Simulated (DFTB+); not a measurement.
Single-point calculation, with input and output: CH8O3Si2

CH8O3Si2, computed with GFN1-xTB, R-SCC, dispersion built in (DFTB+ 25.1).

The geometry: force field.

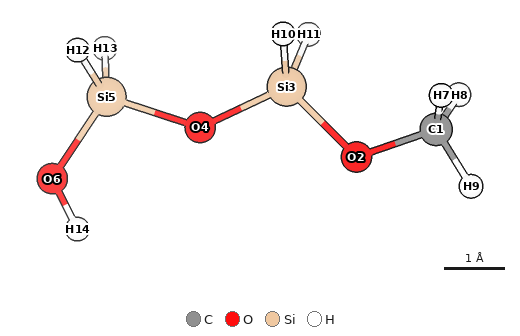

The structure (ball-and-stick view, seen at a tilt; atoms are numbered from 1 in the order of the input).

Input file (dftb_in.hsd):
```
Geometry = xyzFormat {
  <<< "input.xyz"
}

Hamiltonian = xTB {
  Method = "GFN1-xTB"
  Filling = Gaussian {
    Temperature [Kelvin] = 300
  }
}

Options {
  WriteResultsTag = Yes
}

ParserOptions {
  ParserVersion = 14
}
```

File input.xyz:
```
14

C     -2.518600     0.717000     1.447000
O     -1.315000     0.988500     0.733000
Si    -0.405700    -0.336000     0.264700
O      0.911300     0.138300    -0.551700
Si     2.227700    -0.585500    -1.287800
O      3.127000     0.638200    -1.928100
H     -2.339100     0.253000     2.388000
H     -3.210800     0.105400     0.847400
H     -2.953500     1.734100     1.610000
H     -0.015200    -1.095800     1.471600
H     -1.205600    -1.267600    -0.574700
H      2.999000    -1.303000    -0.299600
H      1.775200    -1.507800    -2.339700
H      2.849600     1.535100    -1.772400
```

Run on 1 thread of Intel Xeon @ 2.70GHz, 189 GiB of memory available, shared host.

Command:
```bash
dftb+ > run.log
```

The program's output:
```
|  DFTB+ development version (commit: a23bfb2)

Reading input file 'dftb_in.hsd'
Parser version: 14

--------------------------------------------------------------------------------

Processed input in HSD format written to 'dftb_pin.hsd'

Starting initialization...
--------------------------------------------------------------------------------
OpenMP threads:              1
Chosen random seed:          10038418
Current stacksize:           unlimited
Mode:                        Static calculation
Self consistent charges:     Yes
SCC-tolerance:                 0.100000E-04
Max. scc iterations:                    100
Shell resolved Hubbard:      Yes
Spin polarisation:           No
Nr. of up electrons:            19.000000
Nr. of down electrons:          19.000000
Periodic boundaries:         No
Electronic solver:           Relatively robust
Mixer:                       Broyden mixer
Mixing parameter:                  0.200000
Nr. of chrg. vec. in memory:            100
Max. SCC-cycles:                        100
tblite library version:      0.3.0
-> parametrization:          GFN1-xTB
-> repulsion:                Yes
-> dispersion:               Yes
-> halogen bonding:          Yes
-> electrostatics:           Yes
   -> isotropic:             Yes
   -> anisotropic:           No
   -> third-order:           Yes
Electronic temperature:              0.950045E-03 H      0.258520E-01 eV
Initial charges:             Set automatically (system chrg:   0.000E+00)
Included shells:             C:  s, p
                             O:  s, p
                            Si:  s, p, d
                             H:  s, s2
Extra options:
                             Mulliken analysis

--------------------------------------------------------------------------------

***  Geometry step: 0

 iSCC Total electronic   Diff electronic      SCC error
    1   -0.24331201E+02    0.00000000E+00    0.12279228E+01
    2   -0.24579219E+02   -0.24331201E+02    0.85398207E+00
    3   -0.24544105E+02   -0.24801759E+00    0.64726038E+00
    4   -0.24695636E+02    0.35113583E-01    0.29911210E+00
    5   -0.24688282E+02   -0.15153066E+00    0.14483133E+00
    6   -0.24702227E+02    0.73541552E-02    0.19150247E-01
    7   -0.24701121E+02   -0.13945546E-01    0.37859785E-01
    8   -0.24702252E+02    0.11066146E-02    0.45546456E-02
    9   -0.24702277E+02   -0.11316142E-02    0.94454678E-03
   10   -0.24702277E+02   -0.24753777E-04    0.81844829E-03
   11   -0.24702277E+02    0.13866241E-06    0.46806123E-03
   12   -0.24702277E+02   -0.17024690E-06    0.13732549E-03
   13   -0.24702277E+02   -0.12374841E-06    0.19578103E-04
   14   -0.24702277E+02   -0.85733696E-08    0.93074080E-05

Total Energy:                      -24.5414324386 H         -667.8064 eV
Extrapolated to 0K:                -24.5414324386 H         -667.8064 eV
Total Mermin free energy:          -24.5414324386 H         -667.8064 eV
Force related energy:              -24.5414324386 H         -667.8064 eV

--------------------------------------------------------------------------------
--------------------------------------------------------------------------------
SCC                                    +       0.01 ( 75.6%)       0.02 ( 80.8%)
--------------------------------------------------------------------------------
Missing                                +       0.00 ( 24.4%)       0.01 ( 19.2%)
Total                                  =       0.02 (100.0%)       0.03 (100.0%)
--------------------------------------------------------------------------------
```

File detailed.out:
```
Gaussian distribution function

Calculation with static geometry

********************************************************************************
 iSCC Total electronic   Diff electronic      SCC error
   14   -0.24702277E+02   -0.85733696E-08    0.93074080E-05
********************************************************************************

 Total charge:    -0.00000000

 Atomic gross charges (e)
 Atom           Charge
    1       0.17747131
    2      -0.42199580
    3       0.48094263
    4      -0.37472609
    5       0.48828833
    6      -0.51958836
    7       0.02473268
    8       0.02121714
    9       0.02390846
   10      -0.07676072
   11      -0.07653447
   12      -0.05990524
   13      -0.06177267
   14       0.37472278

Nr. of electrons (up):     38.00000000
Atom populations (up)
 Atom       Population
    1       3.82252869
    2       6.42199580
    3       3.51905737
    4       6.37472609
    5       3.51171167
    6       6.51958836
    7       0.97526732
    8       0.97878286
    9       0.97609154
   10       1.07676072
   11       1.07653447
   12       1.05990524
   13       1.06177267
   14       0.62527722

l-shell populations (up)
 Atom Sh.   l       Population
    1   1   0       0.97096194
    1   2   1       2.85156674
    2   1   0       1.65626936
    2   2   1       4.76572644
    3   1   0       1.05991985
    3   2   1       1.51538510
    3   3   2       0.94375242
    4   1   0       1.64029156
    4   2   1       4.73443453
    5   1   0       1.07493490
    5   2   1       1.50659866
    5   3   2       0.93017811
    6   1   0       1.65310162
    6   2   1       4.86648674
    7   1   0       0.95743461
    7   2   0       0.01783271
    8   1   0       0.96155479
    8   2   0       0.01722807
    9   1   0       0.95168800
    9   2   0       0.02440354
   10   1   0       1.07910173
   10   2   0      -0.00234102
   11   1   0       1.07896659
   11   2   0      -0.00243212
   12   1   0       1.06198529
   12   2   0      -0.00208005
   13   1   0       1.06411743
   13   2   0      -0.00234476
   14   1   0       0.59677858
   14   2   0       0.02849863

Orbital populations (up)
 Atom Sh.   l   m       Population  Label
    1   1   0   0       0.97096194  s
    1   2   1  -1       1.03123855  p_y
    1   2   1   0       0.97396731  p_z
    1   2   1   1       0.84636088  p_x
    2   1   0   0       1.65626936  s
    2   2   1  -1       1.71240832  p_y
    2   2   1   0       1.64137207  p_z
    2   2   1   1       1.41194604  p_x
    3   1   0   0       1.05991985  s
    3   2   1  -1       0.47169128  p_y
    3   2   1   0       0.59705537  p_z
    3   2   1   1       0.44663844  p_x
    3   3   2  -2       0.14745303  d_xy
    3   3   2  -1       0.14086171  d_yz
    3   3   2   0       0.27135427  d_z2
    3   3   2   1       0.15999189  d_xz
    3   3   2   2       0.22409151  d_x2-y2
    4   1   0   0       1.64029156  s
    4   2   1  -1       1.63591273  p_y
    4   2   1   0       1.59452587  p_z
    4   2   1   1       1.50399592  p_x
    5   1   0   0       1.07493490  s
    5   2   1  -1       0.48659343  p_y
    5   2   1   0       0.59017867  p_z
    5   2   1   1       0.42982656  p_x
    5   3   2  -2       0.13022367  d_xy
    5   3   2  -1       0.16812767  d_yz
    5   3   2   0       0.27003264  d_z2
    5   3   2   1       0.15372716  d_xz
    5   3   2   2       0.20806696  d_x2-y2
    6   1   0   0       1.65310162  s
    6   2   1  -1       1.36729931  p_y
    6   2   1   0       1.75445454  p_z
    6   2   1   1       1.74473289  p_x
    7   1   0   0       0.95743461  s
    7   2   0   0       0.01783271  s2
    8   1   0   0       0.96155479  s
    8   2   0   0       0.01722807  s2
    9   1   0   0       0.95168800  s
    9   2   0   0       0.02440354  s2
   10   1   0   0       1.07910173  s
   10   2   0   0      -0.00234102  s2
   11   1   0   0       1.07896659  s
   11   2   0   0      -0.00243212  s2
   12   1   0   0       1.06198529  s
   12   2   0   0      -0.00208005  s2
   13   1   0   0       1.06411743  s
   13   2   0   0      -0.00234476  s2
   14   1   0   0       0.59677858  s
   14   2   0   0       0.02849863  s2

Fermi level:                        -0.2928316608 H           -7.9684 eV
Band energy:                       -21.6234779313 H         -588.4048 eV
TS:                                  0.0000000000 H            0.0000 eV
Band free energy (E-TS):           -21.6234779313 H         -588.4048 eV
Extrapolated E(0K):                -21.6234779313 H         -588.4048 eV
Input / Output electrons (q):     38.0000000000     38.0000000000

Energy H0:                         -24.8004946470 H         -674.8558 eV
Energy SCC:                          0.0982175619 H            2.6726 eV
Total Electronic energy:           -24.7022770852 H         -672.1832 eV
Repulsive energy:                    0.1654443572 H            4.5020 eV
Halogen correction energy:           0.0000000000 H            0.0000 eV
Total energy:                      -24.5414324386 H         -667.8064 eV
Extrapolated to 0:                 -24.5414324386 H         -667.8064 eV
Total Mermin free energy:          -24.5414324386 H         -667.8064 eV
Force related energy:              -24.5414324386 H         -667.8064 eV

Non-constrained calculation

SCC converged

Dipole moment:   -0.76591650    0.15594866    0.46069636 au
Dipole moment:   -1.94676571    0.39638200    1.17097345 Debye
```

File band.out:
```
 KPT            1  SPIN            1  KWEIGHT    1.0000000000000000
     1    -20.6678  2.00000
     2    -20.5687  2.00000
     3    -20.3204  2.00000
     4    -17.7918  2.00000
     5    -16.9820  2.00000
     6    -16.5256  2.00000
     7    -15.8046  2.00000
     8    -15.5759  2.00000
     9    -15.3530  2.00000
    10    -15.0235  2.00000
    11    -14.8167  2.00000
    12    -14.4372  2.00000
    13    -14.3722  2.00000
    14    -13.6098  2.00000
    15    -13.3485  2.00000
    16    -12.8916  2.00000
    17    -12.5813  2.00000
    18    -11.8297  2.00000
    19    -11.7022  2.00000
    20     -4.2345  0.00000
    21     -4.1473  0.00000
    22     -3.7801  0.00000
    23     -3.1122  0.00000
    24     -2.7173  0.00000
    25     -2.1917  0.00000
    26     -2.1462  0.00000
    27     -1.8366  0.00000
    28     -1.3561  0.00000
    29     -1.1460  0.00000
    30     -0.6233  0.00000
    31     -0.5841  0.00000
    32     -0.5064  0.00000
    33      0.2196  0.00000
    34      0.9589  0.00000
    35      2.8908  0.00000
    36      3.6484  0.00000
    37      4.7996  0.00000
    38      5.3676  0.00000
    39      6.0631  0.00000
    40      7.3436  0.00000
    41      8.5493  0.00000
    42      9.5050  0.00000
    43     11.7990  0.00000
    44     11.9238  0.00000
    45     29.5866  0.00000
    46     33.0156  0.00000
    47     34.4444  0.00000
    48     38.5125  0.00000
    49     40.6850  0.00000
    50     41.4536  0.00000
```

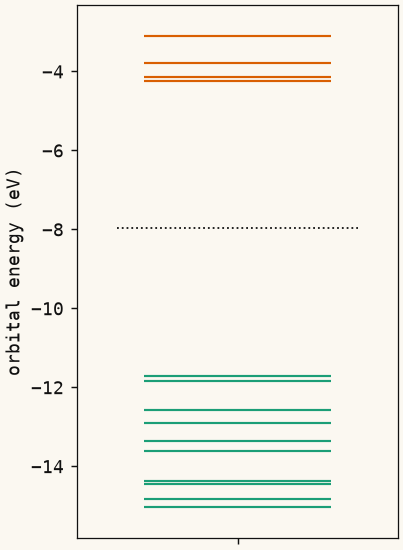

Orbital energies near the frontier; the dotted line parts filled from empty levels, and levels within 0.02 eV of each other stand side by side. Highest filled −11.70 eV, lowest empty −4.23 eV, 7.47 eV apart.

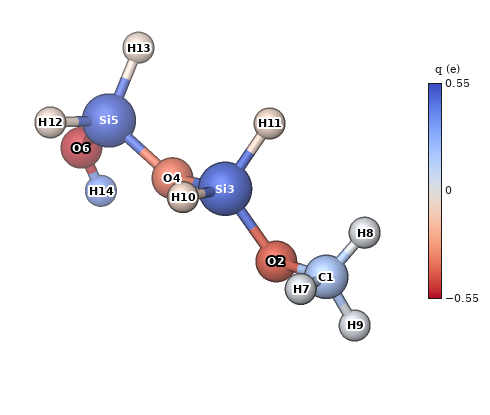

Mulliken charges, as the colour of each atom (ball-and-stick view, seen at a tilt; atoms are numbered from 1 in the order of the input). By element: C +0.18, O −0.52 to −0.37, Si +0.48 to +0.49 and H −0.08 to +0.37 e.

Summary:

- outcome: converged
- total energy: −24.541432 hartree
- basis functions: 50
- HOMO: −11.70 eV
- LUMO: −4.23 eV
- dipole moment: 2.31 D
- peak memory: 0.07 GiB

Remarks:

Settings chosen away from the usual ones: electronic_temperature.

Timing: the DFTB+ run behind this (14 atoms in its input) took 0.06 s of wall time on one thread of Intel Xeon at 2.7 GHz. The machine was shared with other jobs.
